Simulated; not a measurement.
**Molecular dynamics, with input and output: GeH₅BrO (part 1 of 4)**

The run: molecular dynamics of GeH₅BrO. Method and program: RKS PBE-D4/def2-mTZVP.

It belongs to a series of runs on one base structure; here: dynamics from the highest image of the converged band. Figures and captions count atoms from 1; the log counts them from 0 in places.

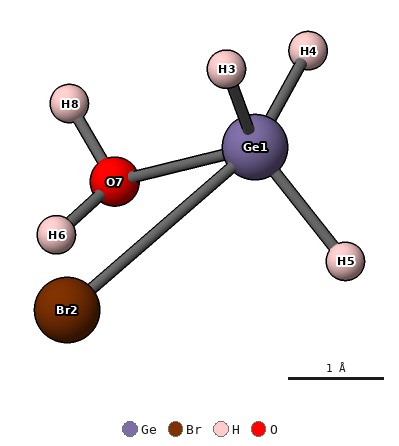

The input geometry (ball-and-stick view, seen at a tilt; atoms are numbered from 1 in the order of the input). Sticks mark near contacts. Bond lengths as drawn: Br–Ge 2.83 Å, Ge–H 1.53 to 1.57 Å, Ge–O 2.07 Å and H–O 0.98 to 1.03 Å.

### The input
```yaml
crystal:
  periodic: [false, false, false]
  atoms:
    - { symbol: Ge, position_ang: [-0.714748, 0.332333, -0.390075] }
    - { symbol: Br, position_ang: [0.965463, -1.820541, -1.130881] }
    - { symbol: H, position_ang: [-0.212183, 0.925824, -1.720135] }
    - { symbol: H, position_ang: [-1.127027, 1.551555, 0.503964] }
    - { symbol: H, position_ang: [-1.864929, -0.683954, -0.380063] }
    - { symbol: H, position_ang: [1.135268, -0.837789, 0.641488] }
    - { symbol: O, position_ang: [0.605267, -0.108163, 1.147914] }
    - { symbol: H, position_ang: [1.212789, 0.640734, 1.327889] }
basis:
  gaussian: { orbitals: def2-mTZVP }
hamiltonian:
  xc: pbe
  dispersion: d4
md:
  timestep: 0.5
  n_steps: 200
  ensemble: nve
  temperature: 300.0
  initial_velocities: maxwell_boltzmann
  seed: 6628
```

Launched with:
```bash
dft run input.yaml --threads 2 --pin off --max-ram 3072MiB --backend cpu --events-out ev --progress --plain --runs-dir out
```

### Log
```
Engine: dft, aarch64-unknown-linux-gnu
Functional definition: PBE
  parameter kappa = 0.804
  parameter beta = 0.06672455060314922
  exchange = pbe_x(kappa = kappa, mu = beta*pi^2/3)
  correlation = pbe_c(beta = beta)
1081 factors; their error is unknown
mean field evaluation 1: about -128667.2158 eV, gradient 5.9e1 eV
mean field evaluation 2: about -128644.3829 eV, gradient 1.2e2 eV
mean field evaluation 4: about -128672.0511 eV, gradient 1.0e1 eV
mean field evaluation 8: about -128672.2730 eV, gradient 1.3e-1 eV
mean field evaluation 16: about -128672.2305 eV, gradient 1.2e-4 eV
mean field -128672.23050959 eV, -4728.6172540570 hartree, gradient 3.2e-5 eV, S^2 0.000000; 0 other end points of the search recorded, 0 dependent functions left out
the calculation of the forces begins
reference -128672.23054744 eV, -4728.6172554480 hartree; 40, 40 occupied and 71, 71 virtual orbitals, 1081 factors
md step     0: t =     0.00 fs  T =   300.0 K  F+E_penalty+E_count = -128672.37828877 eV  E_kin = 0.232668 eV  conserved = -128672.14562077 eV  (28 SCF iters)
these checks for a lower state are left out or cut short: starts, cluster_reference, orbital_swaps, neighbouring_geometries, increment
1081 factors; their error is unknown
mean field -128672.22569009 eV, -4728.6170769436 hartree, gradient 2.1e-5 eV, S^2 0.000000; 0 other end points of the search recorded, 0 dependent functions left out
the calculation of the forces begins
reference -128672.22572791 eV, -4728.6170783336 hartree; 40, 40 occupied and 71, 71 virtual orbitals, 1081 factors
md step     1: t =     0.50 fs  T =   294.1 K  F+E_penalty+E_count = -128672.37365908 eV  E_kin = 0.228061 eV  conserved = -128672.14559839 eV  (31 SCF iters)
[... from here on the SCF iterations and repeated set-up lines of each step are left out, up to the last step ...]
md step     2: t =     1.00 fs  T =   277.1 K  F+E_penalty+E_count = -128672.36036742 eV  E_kin = 0.214887 eV  conserved = -128672.14548051 eV  (30 SCF iters)
md step     3: t =     1.50 fs  T =   251.5 K  F+E_penalty+E_count = -128672.34037774 eV  E_kin = 0.195091 eV  conserved = -128672.14528634 eV  (31 SCF iters)
md step     4: t =     2.00 fs  T =   221.5 K  F+E_penalty+E_count = -128672.31683742 eV  E_kin = 0.171786 eV  conserved = -128672.14505106 eV  (31 SCF iters)
md step     5: t =     2.50 fs  T =   191.7 K  F+E_penalty+E_count = -128672.29351325 eV  E_kin = 0.148693 eV  conserved = -128672.14482075 eV  (30 SCF iters)
md step     6: t =     3.00 fs  T =   166.9 K  F+E_penalty+E_count = -128672.27406433 eV  E_kin = 0.129421 eV  conserved = -128672.14464323 eV  (31 SCF iters)
md step     7: t =     3.50 fs  T =   150.5 K  F+E_penalty+E_count = -128672.26129751 eV  E_kin = 0.116742 eV  conserved = -128672.14455589 eV  (31 SCF iters)
md step     8: t =     4.00 fs  T =   144.4 K  F+E_penalty+E_count = -128672.25659295 eV  E_kin = 0.112019 eV  conserved = -128672.14457420 eV  (31 SCF iters)
md step     9: t =     4.50 fs  T =   148.3 K  F+E_penalty+E_count = -128672.25966711 eV  E_kin = 0.114980 eV  conserved = -128672.14468741 eV  (31 SCF iters)
md step    10: t =     5.00 fs  T =   159.7 K  F+E_penalty+E_count = -128672.26873898 eV  E_kin = 0.123876 eV  conserved = -128672.14486279 eV  (31 SCF iters)
md step    11: t =     5.50 fs  T =   175.3 K  F+E_penalty+E_count = -128672.28103005 eV  E_kin = 0.135972 eV  conserved = -128672.14505774 eV  (31 SCF iters)
md step    12: t =     6.00 fs  T =   191.1 K  F+E_penalty+E_count = -128672.29342095 eV  E_kin = 0.148188 eV  conserved = -128672.14523276 eV  (30 SCF iters)
md step    13: t =     6.50 fs  T =   203.4 K  F+E_penalty+E_count = -128672.30307082 eV  E_kin = 0.157711 eV  conserved = -128672.14535961 eV  (31 SCF iters)
md step    14: t =     7.00 fs  T =   209.5 K  F+E_penalty+E_count = -128672.30787033 eV  E_kin = 0.162446 eV  conserved = -128672.14542406 eV  (31 SCF iters)
md step    15: t =     7.50 fs  T =   207.9 K  F+E_penalty+E_count = -128672.30668846 eV  E_kin = 0.161266 eV  conserved = -128672.14542266 eV  (31 SCF iters)
md step    16: t =     8.00 fs  T =   198.7 K  F+E_penalty+E_count = -128672.29944325 eV  E_kin = 0.154083 eV  conserved = -128672.14536005 eV  (31 SCF iters)
md step    17: t =     8.50 fs  T =   182.8 K  F+E_penalty+E_count = -128672.28703810 eV  E_kin = 0.141791 eV  conserved = -128672.14524740 eV  (31 SCF iters)
md step    18: t =     9.00 fs  T =   162.6 K  F+E_penalty+E_count = -128672.27118684 eV  E_kin = 0.126085 eV  conserved = -128672.14510228 eV  (28 SCF iters)
md step    19: t =     9.50 fs  T =   140.8 K  F+E_penalty+E_count = -128672.25413238 eV  E_kin = 0.109184 eV  conserved = -128672.14494830 eV  (31 SCF iters)
md step    20: t =    10.00 fs  T =   120.5 K  F+E_penalty+E_count = -128672.23827202 eV  E_kin = 0.093461 eV  conserved = -128672.14481148 eV  (31 SCF iters)
md step    21: t =    10.50 fs  T =   104.5 K  F+E_penalty+E_count = -128672.22574415 eV  E_kin = 0.081029 eV  conserved = -128672.14471472 eV  (31 SCF iters)
md step    22: t =    11.00 fs  T =    94.6 K  F+E_penalty+E_count = -128672.21806677 eV  E_kin = 0.073396 eV  conserved = -128672.14467113 eV  (31 SCF iters)
md step    23: t =    11.50 fs  T =    91.9 K  F+E_penalty+E_count = -128672.21592368 eV  E_kin = 0.071242 eV  conserved = -128672.14468164 eV  (31 SCF iters)
md step    24: t =    12.00 fs  T =    95.9 K  F+E_penalty+E_count = -128672.21914145 eV  E_kin = 0.074405 eV  conserved = -128672.14473651 eV  (31 SCF iters)
md step    25: t =    12.50 fs  T =   105.7 K  F+E_penalty+E_count = -128672.22683343 eV  E_kin = 0.082013 eV  conserved = -128672.14482058 eV  (31 SCF iters)
md step    26: t =    13.00 fs  T =   119.5 K  F+E_penalty+E_count = -128672.23763370 eV  E_kin = 0.092715 eV  conserved = -128672.14491906 eV  (30 SCF iters)
md step    27: t =    13.50 fs  T =   135.3 K  F+E_penalty+E_count = -128672.24993638 eV  E_kin = 0.104916 eV  conserved = -128672.14502069 eV  (30 SCF iters)
md step    28: t =    14.00 fs  T =   150.8 K  F+E_penalty+E_count = -128672.26208664 eV  E_kin = 0.116968 eV  conserved = -128672.14511832 eV  (30 SCF iters)
md step    29: t =    14.50 fs  T =   164.1 K  F+E_penalty+E_count = -128672.27251178 eV  E_kin = 0.127305 eV  conserved = -128672.14520680 eV  (30 SCF iters)
md step    30: t =    15.00 fs  T =   173.5 K  F+E_penalty+E_count = -128672.27981739 eV  E_kin = 0.134537 eV  conserved = -128672.14528041 eV  (29 SCF iters)
md step    31: t =    15.50 fs  T =   177.4 K  F+E_penalty+E_count = -128672.28288767 eV  E_kin = 0.137557 eV  conserved = -128672.14533054 eV  (30 SCF iters)
md step    32: t =    16.00 fs  T =   174.9 K  F+E_penalty+E_count = -128672.28102165 eV  E_kin = 0.135676 eV  conserved = -128672.14534571 eV  (30 SCF iters)
md step    33: t =    16.50 fs  T =   166.1 K  F+E_penalty+E_count = -128672.27410662 eV  E_kin = 0.128793 eV  conserved = -128672.14531319 eV  (30 SCF iters)
md step    34: t =    17.00 fs  T =   151.6 K  F+E_penalty+E_count = -128672.26279390 eV  E_kin = 0.117568 eV  conserved = -128672.14522546 eV  (30 SCF iters)
md step    35: t =    17.50 fs  T =   133.5 K  F+E_penalty+E_count = -128672.24859507 eV  E_kin = 0.103509 eV  conserved = -128672.14508586 eV  (29 SCF iters)
md step    36: t =    18.00 fs  T =   114.6 K  F+E_penalty+E_count = -128672.23380705 eV  E_kin = 0.088894 eV  conserved = -128672.14491345 eV  (31 SCF iters)
md step    37: t =    18.50 fs  T =    98.6 K  F+E_penalty+E_count = -128672.22119690 eV  E_kin = 0.076453 eV  conserved = -128672.14474371 eV  (28 SCF iters)
md step    38: t =    19.00 fs  T =    88.8 K  F+E_penalty+E_count = -128672.21345210 eV  E_kin = 0.068832 eV  conserved = -128672.14461977 eV  (30 SCF iters)
md step    39: t =    19.50 fs  T =    87.6 K  F+E_penalty+E_count = -128672.21251733 eV  E_kin = 0.067938 eV  conserved = -128672.14457955 eV  (31 SCF iters)
md step    40: t =    20.00 fs  T =    95.9 K  F+E_penalty+E_count = -128672.21901710 eV  E_kin = 0.074375 eV  conserved = -128672.14464174 eV  (30 SCF iters)
md step    41: t =    20.50 fs  T =   112.4 K  F+E_penalty+E_count = -128672.23197369 eV  E_kin = 0.087175 eV  conserved = -128672.14479876 eV  (30 SCF iters)
md step    42: t =    21.00 fs  T =   134.0 K  F+E_penalty+E_count = -128672.24893379 eV  E_kin = 0.103917 eV  conserved = -128672.14501725 eV  (31 SCF iters)
md step    43: t =    21.50 fs  T =   156.3 K  F+E_penalty+E_count = -128672.26648201 eV  E_kin = 0.121233 eV  conserved = -128672.14524902 eV  (30 SCF iters)
md step    44: t =    22.00 fs  T =   174.8 K  F+E_penalty+E_count = -128672.28099141 eV  E_kin = 0.135548 eV  conserved = -128672.14544311 eV  (31 SCF iters)
md step    45: t =    22.50 fs  T =   185.5 K  F+E_penalty+E_count = -128672.28942114 eV  E_kin = 0.143864 eV  conserved = -128672.14555718 eV  (30 SCF iters)
md step    46: t =    23.00 fs  T =   186.2 K  F+E_penalty+E_count = -128672.28998336 eV  E_kin = 0.144418 eV  conserved = -128672.14556558 eV  (30 SCF iters)
md step    47: t =    23.50 fs  T =   176.7 K  F+E_penalty+E_count = -128672.28254163 eV  E_kin = 0.137075 eV  conserved = -128672.14546646 eV  (31 SCF iters)
md step    48: t =    24.00 fs  T =   159.0 K  F+E_penalty+E_count = -128672.26862929 eV  E_kin = 0.123343 eV  conserved = -128672.14528657 eV  (31 SCF iters)
md step    49: t =    24.50 fs  T =   136.6 K  F+E_penalty+E_count = -128672.25102497 eV  E_kin = 0.105947 eV  conserved = -128672.14507791 eV  (31 SCF iters)
md step    50: t =    25.00 fs  T =   113.5 K  F+E_penalty+E_count = -128672.23294592 eV  E_kin = 0.088044 eV  conserved = -128672.14490191 eV  (30 SCF iters)
md step    51: t =    25.50 fs  T =    93.2 K  F+E_penalty+E_count = -128672.21711008 eV  E_kin = 0.072306 eV  conserved = -128672.14480359 eV  (31 SCF iters)
md step    52: t =    26.00 fs  T =    77.7 K  F+E_penalty+E_count = -128672.20505318 eV  E_kin = 0.060263 eV  conserved = -128672.14479055 eV  (30 SCF iters)
md step    53: t =    26.50 fs  T =    67.3 K  F+E_penalty+E_count = -128672.19700409 eV  E_kin = 0.052171 eV  conserved = -128672.14483334 eV  (30 SCF iters)
md step    54: t =    27.00 fs  T =    61.2 K  F+E_penalty+E_count = -128672.19231532 eV  E_kin = 0.047429 eV  conserved = -128672.14488676 eV  (31 SCF iters)
md step    55: t =    27.50 fs  T =    58.3 K  F+E_penalty+E_count = -128672.19013955 eV  E_kin = 0.045224 eV  conserved = -128672.14491587 eV  (30 SCF iters)
md step    56: t =    28.00 fs  T =    58.1 K  F+E_penalty+E_count = -128672.18996628 eV  E_kin = 0.045056 eV  conserved = -128672.14491070 eV  (29 SCF iters)
md step    57: t =    28.50 fs  T =    60.5 K  F+E_penalty+E_count = -128672.19179551 eV  E_kin = 0.046912 eV  conserved = -128672.14488385 eV  (31 SCF iters)
md step    58: t =    29.00 fs  T =    65.9 K  F+E_penalty+E_count = -128672.19596539 eV  E_kin = 0.051106 eV  conserved = -128672.14485947 eV  (30 SCF iters)
md step    59: t =    29.50 fs  T =    74.7 K  F+E_penalty+E_count = -128672.20279681 eV  E_kin = 0.057936 eV  conserved = -128672.14486048 eV  (30 SCF iters)
md step    60: t =    30.00 fs  T =    86.8 K  F+E_penalty+E_count = -128672.21224481 eV  E_kin = 0.067344 eV  conserved = -128672.14490034 eV  (30 SCF iters)
md step    61: t =    30.50 fs  T =   101.5 K  F+E_penalty+E_count = -128672.22369012 eV  E_kin = 0.078711 eV  conserved = -128672.14497960 eV  (30 SCF iters)
md step    62: t =    31.00 fs  T =   117.1 K  F+E_penalty+E_count = -128672.23592872 eV  E_kin = 0.090842 eV  conserved = -128672.14508659 eV  (31 SCF iters)
md step    63: t =    31.50 fs  T =   131.7 K  F+E_penalty+E_count = -128672.24735054 eV  E_kin = 0.102150 eV  conserved = -128672.14520099 eV  (29 SCF iters)
md step    64: t =    32.00 fs  T =   143.1 K  F+E_penalty+E_count = -128672.25625344 eV  E_kin = 0.110955 eV  conserved = -128672.14529855 eV  (30 SCF iters)
md step    65: t =    32.50 fs  T =   149.4 K  F+E_penalty+E_count = -128672.26121715 eV  E_kin = 0.115861 eV  conserved = -128672.14535664 eV  (30 SCF iters)
md step    66: t =    33.00 fs  T =   149.7 K  F+E_penalty+E_count = -128672.26145288 eV  E_kin = 0.116094 eV  conserved = -128672.14535886 eV  (30 SCF iters)
md step    67: t =    33.50 fs  T =   144.1 K  F+E_penalty+E_count = -128672.25704953 eV  E_kin = 0.111750 eV  conserved = -128672.14529948 eV  (30 SCF iters)
md step    68: t =    34.00 fs  T =   133.9 K  F+E_penalty+E_count = -128672.24904750 eV  E_kin = 0.103860 eV  conserved = -128672.14518710 eV  (30 SCF iters)
md step    69: t =    34.50 fs  T =   121.5 K  F+E_penalty+E_count = -128672.23929712 eV  E_kin = 0.094253 eV  conserved = -128672.14504368 eV  (30 SCF iters)
md step    70: t =    35.00 fs  T =   109.9 K  F+E_penalty+E_count = -128672.23011125 eV  E_kin = 0.085211 eV  conserved = -128672.14490001 eV  (30 SCF iters)
md step    71: t =    35.50 fs  T =   101.9 K  F+E_penalty+E_count = -128672.22378081 eV  E_kin = 0.078992 eV  conserved = -128672.14478905 eV  (30 SCF iters)
md step    72: t =    36.00 fs  T =    99.7 K  F+E_penalty+E_count = -128672.22206460 eV  E_kin = 0.077328 eV  conserved = -128672.14473696 eV  (30 SCF iters)
md step    73: t =    36.50 fs  T =   104.5 K  F+E_penalty+E_count = -128672.22578208 eV  E_kin = 0.081025 eV  conserved = -128672.14475687 eV  (30 SCF iters)
md step    74: t =    37.00 fs  T =   115.7 K  F+E_penalty+E_count = -128672.23460953 eV  E_kin = 0.089765 eV  conserved = -128672.14484456 eV  (30 SCF iters)
md step    75: t =    37.50 fs  T =   131.7 K  F+E_penalty+E_count = -128672.24714031 eV  E_kin = 0.102161 eV  conserved = -128672.14497939 eV  (30 SCF iters)
md step    76: t =    38.00 fs  T =   149.7 K  F+E_penalty+E_count = -128672.26120318 eV  E_kin = 0.116074 eV  conserved = -128672.14512877 eV  (28 SCF iters)
md step    77: t =    38.50 fs  T =   166.5 K  F+E_penalty+E_count = -128672.27436178 eV  E_kin = 0.129103 eV  conserved = -128672.14525856 eV  (31 SCF iters)
md step    78: t =    39.00 fs  T =   179.4 K  F+E_penalty+E_count = -128672.28444803 eV  E_kin = 0.139105 eV  conserved = -128672.14534273 eV  (30 SCF iters)
md step    79: t =    39.50 fs  T =   186.5 K  F+E_penalty+E_count = -128672.28997953 eV  E_kin = 0.144610 eV  conserved = -128672.14536909 eV  (29 SCF iters)
md step    80: t =    40.00 fs  T =   187.0 K  F+E_penalty+E_count = -128672.29037147 eV  E_kin = 0.145033 eV  conserved = -128672.14533872 eV  (31 SCF iters)
md step    81: t =    40.50 fs  T =   181.4 K  F+E_penalty+E_count = -128672.28594402 eV  E_kin = 0.140682 eV  conserved = -128672.14526194 eV  (30 SCF iters)
md step    82: t =    41.00 fs  T =   171.0 K  F+E_penalty+E_count = -128672.27778179 eV  E_kin = 0.132628 eV  conserved = -128672.14515348 eV  (30 SCF iters)
md step    83: t =    41.50 fs  T =   157.9 K  F+E_penalty+E_count = -128672.26751188 eV  E_kin = 0.122483 eV  conserved = -128672.14502938 eV  (30 SCF iters)
md step    84: t =    42.00 fs  T =   144.6 K  F+E_penalty+E_count = -128672.25704733 eV  E_kin = 0.112141 eV  conserved = -128672.14490609 eV  (30 SCF iters)
md step    85: t =    42.50 fs  T =   133.5 K  F+E_penalty+E_count = -128672.24832142 eV  E_kin = 0.103523 eV  conserved = -128672.14479879 eV  (30 SCF iters)
md step    86: t =    43.00 fs  T =   126.8 K  F+E_penalty+E_count = -128672.24303531 eV  E_kin = 0.098315 eV  conserved = -128672.14472077 eV  (30 SCF iters)
md step    87: t =    43.50 fs  T =   126.0 K  F+E_penalty+E_count = -128672.24243638 eV  E_kin = 0.097754 eV  conserved = -128672.14468199 eV  (30 SCF iters)
md step    88: t =    44.00 fs  T =   132.1 K  F+E_penalty+E_count = -128672.24714771 eV  E_kin = 0.102459 eV  conserved = -128672.14468903 eV  (30 SCF iters)
md step    89: t =    44.50 fs  T =   144.8 K  F+E_penalty+E_count = -128672.25706107 eV  E_kin = 0.112317 eV  conserved = -128672.14474398 eV  (30 SCF iters)
md step    90: t =    45.00 fs  T =   163.1 K  F+E_penalty+E_count = -128672.27130537 eV  E_kin = 0.126461 eV  conserved = -128672.14484454 eV  (30 SCF iters)
md step    91: t =    45.50 fs  T =   184.8 K  F+E_penalty+E_count = -128672.28829486 eV  E_kin = 0.143312 eV  conserved = -128672.14498335 eV  (31 SCF iters)
md step    92: t =    46.00 fs  T =   207.2 K  F+E_penalty+E_count = -128672.30586288 eV  E_kin = 0.160716 eV  conserved = -128672.14514729 eV  (30 SCF iters)
md step    93: t =    46.50 fs  T =   227.2 K  F+E_penalty+E_count = -128672.32148794 eV  E_kin = 0.176172 eV  conserved = -128672.14531624 eV  (31 SCF iters)
md step    94: t =    47.00 fs  T =   241.3 K  F+E_penalty+E_count = -128672.33262340 eV  E_kin = 0.187160 eV  conserved = -128672.14546341 eV  (30 SCF iters)
md step    95: t =    47.50 fs  T =   247.0 K  F+E_penalty+E_count = -128672.33713016 eV  E_kin = 0.191574 eV  conserved = -128672.14555598 eV  (29 SCF iters)
md step    96: t =    48.00 fs  T =   242.7 K  F+E_penalty+E_count = -128672.33378309 eV  E_kin = 0.188221 eV  conserved = -128672.14556184 eV  (31 SCF iters)
md step    97: t =    48.50 fs  T =   228.6 K  F+E_penalty+E_count = -128672.32274410 eV  E_kin = 0.177282 eV  conserved = -128672.14546247 eV  (31 SCF iters)
md step    98: t =    49.00 fs  T =   207.0 K  F+E_penalty+E_count = -128672.30580790 eV  E_kin = 0.160540 eV  conserved = -128672.14526801 eV  (31 SCF iters)
md step    99: t =    49.50 fs  T =   182.0 K  F+E_penalty+E_count = -128672.28620441 eV  E_kin = 0.141181 eV  conserved = -128672.14502369 eV  (29 SCF iters)
md step   100: t =    50.00 fs  T =   158.7 K  F+E_penalty+E_count = -128672.26787744 eV  E_kin = 0.123080 eV  conserved = -128672.14479773 eV  (30 SCF iters)
md step   101: t =    50.50 fs  T =   141.6 K  F+E_penalty+E_count = -128672.25443519 eV  E_kin = 0.109783 eV  conserved = -128672.14465255 eV  (30 SCF iters)
md step   102: t =    51.00 fs  T =   133.6 K  F+E_penalty+E_count = -128672.24819901 eV  E_kin = 0.103581 eV  conserved = -128672.14461789 eV  (30 SCF iters)
md step   103: t =    51.50 fs  T =   135.5 K  F+E_penalty+E_count = -128672.24974335 eV  E_kin = 0.105059 eV  conserved = -128672.14468414 eV  (30 SCF iters)
md step   104: t =    52.00 fs  T =   146.0 K  F+E_penalty+E_count = -128672.25802876 eV  E_kin = 0.113212 eV  conserved = -128672.14481673 eV  (30 SCF iters)
md step   105: t =    52.50 fs  T =   162.4 K  F+E_penalty+E_count = -128672.27092854 eV  E_kin = 0.125953 eV  conserved = -128672.14497536 eV  (31 SCF iters)
md step   106: t =    53.00 fs  T =   181.5 K  F+E_penalty+E_count = -128672.28585985 eV  E_kin = 0.140733 eV  conserved = -128672.14512640 eV  (31 SCF iters)
```

The PBE-D4/def2-mTZVP dynamics run behind this (8 atoms in its input) took 5.9 min on 2 threads of Arm Neoverse V2, with a peak memory of 0.15 GiB. The host was shared, so the time is rough. The program was a development build.
